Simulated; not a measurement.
```sh
dft run in.yaml --threads 2 --pin off --events-out ev --progress --plain --max-ram 4352MiB
```

```yaml
crystal:
  periodic: [false, false, false]
  atoms:
    - {symbol: C, position_ang: [-0.343798, 0.888140, -0.398308]}
    - {symbol: C, position_ang: [0.302448, -0.271009, 0.193846]}
    - {symbol: S, position_ang: [-0.454412, -1.710671, 0.358841]}
    - {symbol: H, position_ang: [-1.369289, 0.720002, -0.721862]}
    - {symbol: H, position_ang: [0.275446, 1.233454, -1.239673]}
    - {symbol: H, position_ang: [-0.297748, 1.714359, 0.326836]}
    - {symbol: H, position_ang: [1.330102, -0.178645, 0.541322]}
    - {symbol: H, position_ang: [0.557251, -2.395630, 0.938999]}
basis:
  gaussian: {orbitals: def2-TZVPP}
total_charge: 1
hamiltonian: {xc: pbe0, dispersion: d4}
output: {orbitals: {seedname: orbitals}}
```

Describe the molecule in this file.

Formula C₂H₅S⁺. The point group is Cs. Coordination: 1 C tetrahedral; 1 C trigonal planar; 1 S bent.

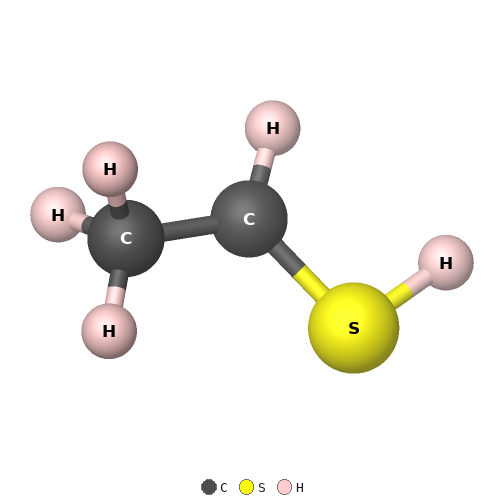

Time and hardware: the PBE0-D4/def2-TZVPP run behind this (8 atoms in its input) took 2.1 s of wall time on 2 threads of Arm Neoverse V2. The host was shared with other jobs. The program was a development build.
